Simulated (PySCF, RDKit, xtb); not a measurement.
# Solving C2H2Al+, step by step, part 2 of 4

Only the formula C2H2Al+ is given (charge +1). Aim: find the structure of lowest free energy at 298.15 K, then its properties.

xtb, the unnamed code and PySCF; isolated molecules. The steps go on from the part before.

**6. Refinement at B3LYP-D3(BJ)/def2-SVP**

3 candidates are relaxed at B3LYP-D3(BJ)/def2-SVP (chosen among the lowest in one piece, with other spins of them). The first, c989:

File input.py:

```python
# [CH+]=[CH][Al]
from pyscf import gto, dft
from pyscf.geomopt.geometric_solver import kernel as optimise

molecule = gto.Mole()
molecule.atom = [
    ('C', (0.528575, 0.439483, 0.111627)),
    ('C', (0.065634, -0.342998, 0.934803)),
    ('Al', (-0.776459, 0.814926, -1.624489)),
    ('H', (1.366036, 1.071755, -0.145864)),
    ('H', (-0.440446, -1.029436, 1.569373)),
]
molecule.verbose = 3
molecule.basis = 'def2-svp'
molecule.max_memory = 3720
molecule.spin = 0
molecule.charge = 1
molecule.build()

myscf = dft.RKS(molecule)
myscf.xc = 'b3lyp'
myscf = myscf.density_fit(auxbasis='def2-universal-jkfit')
myscf.conv_tol = 1e-09
myscf.disp = 'd3bj'
myscf.grids.level = 3
myscf.max_cycle = 100
converged, mol_eq = optimise(myscf, maxsteps=120, convergence_set='GAU')
print('converged:', converged)
print(mol_eq.tostring())

myscf.reset(mol_eq)
molecule = mol_eq
myscf.kernel()
if not myscf.converged:
    myscf = myscf.newton().run(myscf.mo_coeff, myscf.mo_occ)
e_final = myscf.e_tot
print('E(%s) = %.9f' % ('B3LYP', e_final))
```

The run is started by

```sh
OMP_NUM_THREADS=2 python input.py
```

The program printed:

```text
#|     Arguments passed to driver run_optimizer():      |#
convergence_set           GAU
maxiter                   120
----------------------------------------------------------
Custom engine selected.
Bonds will be generated from interatomic distances less than 1.20 times sum of covalent radii
15 internal coordinates being used (instead of 15 Cartesians)
Internal coordinate system (atoms numbered from 1):
Distance 1-2
Distance 1-3
Distance 1-4
Distance 2-5
Angle 2-1-4
Angle 3-1-4
LinearAngleX 1-2-5
LinearAngleY 1-2-5
Out-of-Plane 1-2-3-4
Translation-X 1-5
Translation-Y 1-5
Translation-Z 1-5
Rotation-A 1-5
Rotation-B 1-5
Rotation-C 1-5
> ===== Optimization Info: ====
> Job type: Energy minimization
> Maximum number of optimization cycles: 120
> Initial / maximum trust radius (Angstrom): 0.100 / 0.300
> Convergence Criteria:
> Will converge when all 5 criteria are reached:
>  |Delta-E| < 1.00e-06
>  RMS-Grad  < 3.00e-04
>  Max-Grad  < 4.50e-04
>  RMS-Disp  < 1.20e-03
>  Max-Disp  < 1.80e-03
> === End Optimization Info ===

Geometry optimization cycle 1
Cartesian coordinates (Angstrom)
 Atom        New coordinates             dX        dY        dZ
   C   0.528575   0.439483   0.111627    0.000000  0.000000  0.000000
   C   0.065634  -0.342998   0.934803    0.000000  0.000000  0.000000
  Al  -0.776459   0.814926  -1.624489    0.000000  0.000000  0.000000
   H   1.366036   1.071755  -0.145864    0.000000  0.000000  0.000000
   H  -0.440446  -1.029436   1.569373    0.000000  0.000000  0.000000

WARN: Mole.unit (angstrom) is changed to Bohr

converged SCF energy = -319.375836284958
--------------- DFRKS_Scanner gradients ---------------
         x                y                z
0 C    -0.0093567794     0.0033080885    -0.0134602393
1 C    -0.0030203203    -0.0058261467     0.0065111240
2 Al     0.0098279241    -0.0022557392     0.0121841644
3 H    -0.0053412731    -0.0055027688     0.0039683057
4 H     0.0078878895     0.0102716140    -0.0092045137
----------------------------------------------
cycle 1: E = -319.375836285  dE = -319.376  norm(grad) = 0.0306964
Step    0 : Gradient = 1.373e-02/1.672e-02 (rms/max) Energy = -319.3758362850
Hessian Eigenvalues: 4.50000e-02 5.00000e-02 5.00000e-02 ... 3.59379e-01 3.81275e-01 9.25764e-01

Geometry optimization cycle 2
Cartesian coordinates (Angstrom)
 Atom        New coordinates             dX        dY        dZ
   C   0.571326   0.449207   0.134994    0.042751  0.009724  0.023367
   C   0.072799  -0.340199   0.936007    0.007165  0.002799  0.001204
  Al  -0.835316   0.793782  -1.642998   -0.058857 -0.021144 -0.018509
   H   1.411462   1.092229  -0.138283    0.045426  0.020474  0.007581
   H  -0.476795  -1.041027   1.555793   -0.036349 -0.011591 -0.013580
converged SCF energy = -319.378659098877
--------------- DFRKS_Scanner gradients ---------------
         x                y                z
0 C    -0.0089618360     0.0036381339    -0.0134900336
1 C     0.0015542754    -0.0016446246     0.0038049347
2 Al     0.0057651165    -0.0011877302     0.0069268715
3 H     0.0024984189     0.0001507878     0.0019285871
4 H    -0.0008545679    -0.0009613661     0.0008293732
----------------------------------------------
cycle 2: E = -319.378659099  dE = -0.00282281  norm(grad) = 0.0197506
Step    1 : Displace = 4.682e-02/6.521e-02 (rms/max) Trust = 1.000e-01 (=) Grad = 8.833e-03/1.660e-02 (rms/max) E (change) = -319.3786590989 (-2.823e-03) Quality = 1.416
Hessian Eigenvalues: 4.23328e-02 4.50008e-02 5.00000e-02 ... 3.64140e-01 4.68223e-01 9.77901e-01

Geometry optimization cycle 3
Cartesian coordinates (Angstrom)
 Atom        New coordinates             dX        dY        dZ
   C   0.641072   0.460179   0.178510    0.069746  0.010972  0.043517
   C   0.080359  -0.332093   0.929147    0.007560  0.008106 -0.006860
  Al  -0.919845   0.747530  -1.643995   -0.084529 -0.046253 -0.000996
   H   1.465364   1.112385  -0.121513    0.053903  0.020156  0.016770
   H  -0.523559  -1.033460   1.503410   -0.046763  0.007567 -0.052383
converged SCF energy = -319.380773902764
--------------- DFRKS_Scanner gradients ---------------
         x                y                z
0 C    -0.0072317508     0.0025231453    -0.0102440824
1 C     0.0037910558    -0.0002497064     0.0034846534
2 Al     0.0027270880    -0.0005428951     0.0032471195
3 H     0.0042514753     0.0014209612     0.0015243125
4 H    -0.0035358049    -0.0031497357     0.0019837262
----------------------------------------------
cycle 3: E = -319.380773903  dE = -0.0021148  norm(grad) = 0.0160385
Step    2 : Displace = 7.059e-02/9.614e-02 (rms/max) Trust = 1.414e-01 (+) Grad = 7.173e-03/1.279e-02 (rms/max) E (change) = -319.3807739028 (-2.115e-03) Quality = 1.502
Hessian Eigenvalues: 1.86938e-02 4.50053e-02 5.00000e-02 ... 3.64161e-01 4.78965e-01 9.72801e-01

Geometry optimization cycle 4
Cartesian coordinates (Angstrom)
 Atom        New coordinates             dX        dY        dZ
   C   0.739822   0.474598   0.247266    0.098750  0.014419  0.068756
   C   0.082347  -0.314949   0.904968    0.001988  0.017144 -0.024179
  Al  -1.030345   0.670848  -1.620601   -0.110500 -0.076681  0.023394
   H   1.532722   1.133169  -0.097363    0.067357  0.020784  0.024150
   H  -0.581386  -1.008903   1.411847   -0.057827  0.024557 -0.091563
converged SCF energy = -319.382634399051
--------------- DFRKS_Scanner gradients ---------------
         x                y                z
0 C    -0.0055181522     0.0004883921    -0.0050669662
1 C     0.0054897911     0.0010266234     0.0029235413
2 Al     0.0009702239    -0.0001564178     0.0010722573
3 H     0.0024670230     0.0005437644     0.0010438943
4 H    -0.0034113446    -0.0019090602     0.0000255793
----------------------------------------------
cycle 4: E = -319.382634399  dE = -0.0018605  norm(grad) = 0.0109987
Step    3 : Displace = 1.021e-01/1.360e-01 (rms/max) Trust = 2.000e-01 (+) Grad = 4.919e-03/7.508e-03 (rms/max) E (change) = -319.3826343991 (-1.860e-03) Quality = 1.499
Hessian Eigenvalues: 9.45766e-03 4.51636e-02 5.00000e-02 ... 3.64344e-01 4.68984e-01 9.74965e-01

Geometry optimization cycle 5
Cartesian coordinates (Angstrom)
 Atom        New coordinates             dX        dY        dZ
   C   0.853061   0.474075   0.317982    0.113239 -0.000523  0.070715
   C   0.076803  -0.290415   0.853941   -0.005544  0.024535 -0.051027
  Al  -1.149130   0.577869  -1.573068   -0.118785 -0.092979  0.047533
   H   1.600925   1.157893  -0.056629    0.068203  0.024725  0.040734
   H  -0.638377  -0.963588   1.304446   -0.056991  0.045315 -0.107401
converged SCF energy = -319.383432309507
--------------- DFRKS_Scanner gradients ---------------
         x                y                z
0 C    -0.0021612533    -0.0031511992     0.0003230795
1 C     0.0058310878     0.0019222028     0.0021231895
2 Al    -0.0004986046     0.0001344334    -0.0005635103
3 H    -0.0012423856     0.0003581722     0.0001518170
4 H    -0.0019255422     0.0007306772    -0.0020332164
----------------------------------------------
cycle 5: E = -319.38343231  dE = -0.00079791  norm(grad) = 0.00821976
Step    4 : Displace = 1.182e-01/1.579e-01 (rms/max) Trust = 2.828e-01 (+) Grad = 3.676e-03/6.496e-03 (rms/max) E (change) = -319.3834323095 (-7.979e-04) Quality = 1.005
Hessian Eigenvalues: 7.98514e-03 4.99999e-02 5.00000e-02 ... 3.64640e-01 4.68023e-01 9.92813e-01

Geometry optimization cycle 6
Cartesian coordinates (Angstrom)
 Atom        New coordinates             dX        dY        dZ
   C   0.865726   0.543431   0.385556    0.012666  0.069356  0.067575
   C   0.056164  -0.257161   0.826691   -0.020639  0.033254 -0.027250
  Al  -1.181068   0.513701  -1.526946   -0.031939 -0.064168  0.046122
   H   1.652136   1.129039  -0.071773    0.051211 -0.028855 -0.015144
   H  -0.649809  -0.972612   1.233211   -0.011432 -0.009023 -0.071235
converged SCF energy = -319.382634193564
--------------- DFRKS_Scanner gradients ---------------
         x                y                z
0 C     0.0046660153     0.0115912472     0.0024163049
1 C    -0.0024815827    -0.0056846745     0.0043242115
2 Al    -0.0000893052    -0.0002593023    -0.0000673047
3 H     0.0004563445    -0.0032921868    -0.0043555116
4 H    -0.0025445979    -0.0023550313    -0.0023157520
----------------------------------------------
cycle 6: E = -319.382634194  dE = 0.000798116  norm(grad) = 0.0163285
Step    5 : Displace = 7.461e-02/9.490e-02 (rms/max) Trust = 3.000e-01 (+) Grad = 7.302e-03/1.273e-02 (rms/max) E (change) = -319.3826341936 (+7.981e-04) Quality = 2.980
Hessian Eigenvalues: 1.14635e-02 1.50806e-02 5.00000e-02 ... 4.49714e-01 8.45207e-01 8.63491e+00
Inverse iteration for Cartesians failed
Creating artificial bond to isolated atom: 3-2
Internal coordinate system may have changed
-- Added: --
Distance 2-3
Angle 3-2-5
LinearAngleX 2-1-4
LinearAngleY 2-1-4
Out-of-Plane 2-1-3-5
-- Deleted: --
Distance 1-3
Angle 2-1-4
Angle 3-1-4
Out-of-Plane 1-2-3-4
Refreshing coordinate system and resetting rotations
Updating Hessian using 3 steps from history
Skipping optimization step
Hessian Eigenvalues: 1.46819e-02 4.84379e-02 4.99998e-02 ... 3.61475e-01 3.86943e-01 9.65861e-01

Geometry optimization cycle 7
Cartesian coordinates (Angstrom)
 Atom        New coordinates             dX        dY        dZ
   C   0.859250   0.495258   0.328489   -0.006476 -0.048173 -0.057067
   C   0.062528  -0.277059   0.829351    0.006364 -0.019898  0.002660
  Al  -1.187235   0.551416  -1.570219   -0.006167  0.037715 -0.043273
   H   1.641462   1.149702  -0.031989   -0.010673  0.020663  0.039785
   H  -0.632904  -0.963073   1.290927    0.016904  0.009539  0.057715
converged SCF energy = -319.383628991539
--------------- DFRKS_Scanner gradients ---------------
         x                y                z
0 C     0.0006808697     0.0025697642    -0.0018964459
1 C    -0.0002157023    -0.0025841100     0.0033734653
2 Al    -0.0006607350    -0.0000016939    -0.0006157047
3 H     0.0007312270    -0.0002901090     0.0002247511
4 H    -0.0005305696     0.0003027948    -0.0010844441
----------------------------------------------
cycle 7: E = -319.383628992  dE = -0.000994798  norm(grad) = 0.00563937
Step    6 : Displace = 5.498e-02/7.312e-02 (rms/max) Trust = 3.000e-01 (=) Grad = 2.522e-03/4.255e-03 (rms/max) E (change) = -319.3836289915 (-9.948e-04) Quality = 1.005
Hessian Eigenvalues: 1.60422e-02 4.78982e-02 4.99998e-02 ... 3.61526e-01 3.87994e-01 9.41256e-01

Geometry optimization cycle 8
Cartesian coordinates (Angstrom)
 Atom        New coordinates             dX        dY        dZ
   C   0.865172   0.488023   0.332216    0.005922 -0.007235  0.003726
   C   0.060427  -0.277317   0.824783   -0.002101 -0.000258 -0.004569
  Al  -1.180499   0.552763  -1.564288    0.006737  0.001347  0.005931
   H   1.632391   1.153468  -0.036967   -0.009072  0.003766 -0.004979
   H  -0.634700  -0.960414   1.290787   -0.001795  0.002658 -0.000139
converged SCF energy = -319.383684654096
--------------- DFRKS_Scanner gradients ---------------
         x                y                z
0 C    -0.0011344795    -0.0009504044     0.0005210911
1 C     0.0023629564     0.0005948501     0.0008636412
2 Al    -0.0004438451     0.0000602221    -0.0004831219
3 H    -0.0003578212    -0.0001873319     0.0000374857
4 H    -0.0004221781     0.0004788313    -0.0009373980
----------------------------------------------
cycle 8: E = -319.383684654  dE = -5.56626e-05  norm(grad) = 0.00332113
Step    7 : Displace = 8.240e-03/1.127e-02 (rms/max) Trust = 3.000e-01 (=) Grad = 1.485e-03/2.585e-03 (rms/max) E (change) = -319.3836846541 (-5.566e-05) Quality = 1.160
Hessian Eigenvalues: 1.42587e-02 4.90198e-02 4.99853e-02 ... 3.63822e-01 3.85817e-01 1.15341e+00

Geometry optimization cycle 9
Cartesian coordinates (Angstrom)
 Atom        New coordinates             dX        dY        dZ
   C   0.865218   0.488156   0.332767    0.000047  0.000133  0.000552
   C   0.054672  -0.276219   0.817923   -0.005755  0.001099 -0.006860
  Al  -1.177908   0.552687  -1.561589    0.002591 -0.000076  0.002699
   H   1.632169   1.153831  -0.036999   -0.000221  0.000363 -0.000032
   H  -0.631800  -0.961567   1.294291    0.002899 -0.001152  0.003504
converged SCF energy = -319.38371946997
--------------- DFRKS_Scanner gradients ---------------
         x                y                z
0 C    -0.0006594079    -0.0006834011     0.0005518730
1 C     0.0012904685     0.0004745124     0.0001098601
2 Al    -0.0002132941     0.0000652295    -0.0002897675
3 H    -0.0002931746    -0.0001303991    -0.0000166791
4 H    -0.0001200528     0.0002700744    -0.0003533407
----------------------------------------------
cycle 9: E = -319.38371947  dE = -3.48159e-05  norm(grad) = 0.0018863
Step    8 : Displace = 4.846e-03/8.970e-03 (rms/max) Trust = 3.000e-01 (=) Grad = 8.436e-04/1.379e-03 (rms/max) E (change) = -319.3837194700 (-3.482e-05) Quality = 1.397
Hessian Eigenvalues: 1.25436e-02 4.44594e-02 4.90622e-02 ... 3.62613e-01 3.83369e-01 1.08541e+00

Geometry optimization cycle 10
Cartesian coordinates (Angstrom)
 Atom        New coordinates             dX        dY        dZ
   C   0.865310   0.489332   0.332938    0.000092  0.001176  0.000171
   C   0.050400  -0.274783   0.812731   -0.004272  0.001436 -0.005192
  Al  -1.177981   0.551178  -1.559113   -0.000072 -0.001508  0.002476
   H   1.634229   1.153996  -0.035656    0.002059  0.000165  0.001343
   H  -0.630129  -0.962385   1.295289    0.001671 -0.000818  0.000997
converged SCF energy = -319.383727839301
--------------- DFRKS_Scanner gradients ---------------
         x                y                z
0 C     0.0000097849     0.0000095842     0.0001970457
1 C     0.0000473738    -0.0000817992    -0.0000533083
2 Al    -0.0000610251     0.0000524187    -0.0001414037
3 H    -0.0000441456    -0.0000368238    -0.0000575599
4 H     0.0000526018     0.0000526872     0.0000572915
----------------------------------------------
cycle 10: E = -319.383727839  dE = -8.36933e-06  norm(grad) = 0.00030447
Step    9 : Displace = 3.663e-03/6.801e-03 (rms/max) Trust = 3.000e-01 (=) Grad = 1.362e-04/1.975e-04 (rms/max) E (change) = -319.3837278393 (-8.369e-06) Quality = 1.051
Hessian Eigenvalues: 1.13944e-02 4.72411e-02 4.90668e-02 ... 3.61887e-01 3.82222e-01 1.07538e+00

Geometry optimization cycle 11
Cartesian coordinates (Angstrom)
 Atom        New coordinates             dX        dY        dZ
   C   0.866065   0.489626   0.333172    0.000755  0.000294  0.000234
   C   0.049944  -0.274084   0.811688   -0.000456  0.000698 -0.001043
  Al  -1.179214   0.549831  -1.557854   -0.001234 -0.001347  0.001259
   H   1.635408   1.154242  -0.034713    0.001180  0.000246  0.000943
   H  -0.630661  -0.962023   1.293773   -0.000532  0.000361 -0.001516
converged SCF energy = -319.383728423426
--------------- DFRKS_Scanner gradients ---------------
         x                y                z
0 C     0.0000715376     0.0000567294     0.0001372963
1 C    -0.0000463582    -0.0001030047    -0.0000337199
2 Al    -0.0000496879     0.0000429128    -0.0001171284
3 H    -0.0000200207    -0.0000228704    -0.0000526118
4 H     0.0000491779     0.0000224045     0.0000681807
----------------------------------------------
cycle 11: E = -319.383728423  dE = -5.84125e-07  norm(grad) = 0.000265278
Step   10 : Displace = 1.574e-03/2.252e-03 (rms/max) Trust = 3.000e-01 (=) Grad = 1.186e-04/1.649e-04 (rms/max) E (change) = -319.3837284234 (-5.841e-07) Quality = 1.759
Hessian Eigenvalues: 6.45929e-03 4.61250e-02 4.89324e-02 ... 3.62559e-01 3.83120e-01 1.14272e+00

Geometry optimization cycle 12
Cartesian coordinates (Angstrom)
 Atom        New coordinates             dX        dY        dZ
   C   0.868163   0.490474   0.333595    0.002098  0.000848  0.000423
   C   0.048994  -0.271997   0.808963   -0.000950  0.002088 -0.002725
  Al  -1.182655   0.545735  -1.553466   -0.003441 -0.004096  0.004387
   H   1.638586   1.155171  -0.031976    0.003178  0.000929  0.002737
   H  -0.632753  -0.960767   1.288438   -0.002092  0.001256 -0.005335
converged SCF energy = -319.383729527531
--------------- DFRKS_Scanner gradients ---------------
         x                y                z
0 C     0.0001013984     0.0000578524    -0.0000050314
1 C    -0.0001132503    -0.0000293062     0.0000179373
2 Al    -0.0000114938     0.0000060183    -0.0000270263
3 H     0.0000111600    -0.0000017302    -0.0000164790
4 H     0.0000170190    -0.0000363337     0.0000324215
----------------------------------------------
cycle 12: E = -319.383729528  dE = -1.1041e-06  norm(grad) = 0.000177817
Step   11 : Displace = 4.846e-03/7.090e-03 (rms/max) Trust = 3.000e-01 (=) Grad = 7.952e-05/1.183e-04 (rms/max) E (change) = -319.3837295275 (-1.104e-06) Quality = 1.159
Hessian Eigenvalues: 6.53957e-03 4.17727e-02 4.87970e-02 ... 3.62638e-01 3.83907e-01 1.14815e+00

Geometry optimization cycle 13
Cartesian coordinates (Angstrom)
 Atom        New coordinates             dX        dY        dZ
   C   0.868113   0.490552   0.333428   -0.000050  0.000078 -0.000167
   C   0.049058  -0.271941   0.808862    0.000064  0.000056 -0.000101
  Al  -1.182684   0.545556  -1.552860   -0.000029 -0.000178  0.000606
   H   1.638538   1.155412  -0.031827   -0.000048  0.000241  0.000149
   H  -0.633109  -0.960643   1.287784   -0.000356  0.000125 -0.000654
converged SCF energy = -319.383729608615
--------------- DFRKS_Scanner gradients ---------------
         x                y                z
0 C     0.0000436949     0.0000131188    -0.0000110377
1 C    -0.0000502441     0.0000075534     0.0000193218
2 Al    -0.0000027042    -0.0000007494    -0.0000081340
3 H     0.0000052607    -0.0000022972    -0.0000050057
4 H     0.0000088441    -0.0000211052     0.0000066530
----------------------------------------------
cycle 13: E = -319.383729609  dE = -8.1084e-08  norm(grad) = 7.65375e-05
Step   12 : Displace = 4.403e-04/7.038e-04 (rms/max) Trust = 3.000e-01 (=) Grad = 3.423e-05/5.436e-05 (rms/max) E (change) = -319.3837296086 (-8.108e-08) Quality = 1.367
Hessian Eigenvalues: 6.53957e-03 4.17727e-02 4.87970e-02 ... 3.62638e-01 3.83907e-01 1.14815e+00
Converged! =D

converged: True
C           0.86811253        0.49055165        0.33342831
C           0.04905785       -0.27194088        0.80886225
Al         -1.18268381        0.54555633       -1.55286031
H           1.63853764        1.15541206       -0.03182718
H          -0.63310884       -0.96064267        1.28778418
converged SCF energy = -319.383729608706
E(B3LYP) = -319.383729609
```

Run time: 18 s. Hardware: 2 threads of Arm Neoverse V2, shared host; peak memory 0.58 GiB.

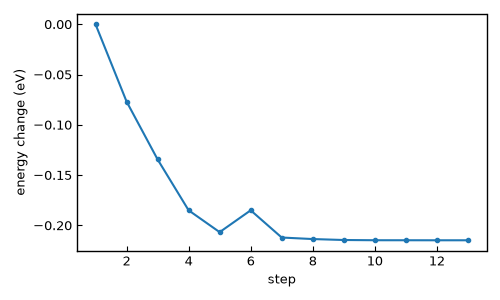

Energy along the run, all evaluated steps.

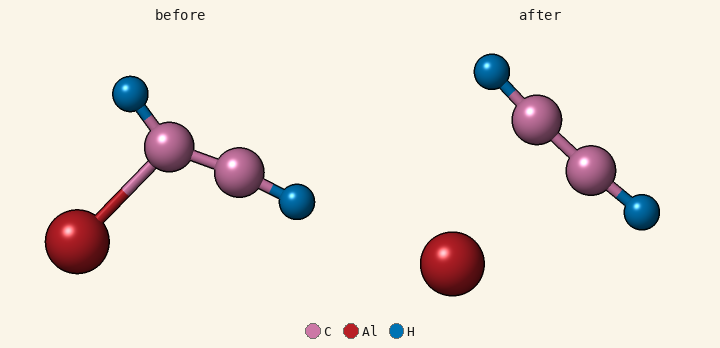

Before and after, at one scale.

After the run. Bond lengths: C1–C2 1.216 Å, C1–H4 1.081 Å, C2–H5 1.081 Å. Angles: C1–C2–H5 176.1°, C2–C1–H4 176.2°.

(Continued in part 3 of 4.)
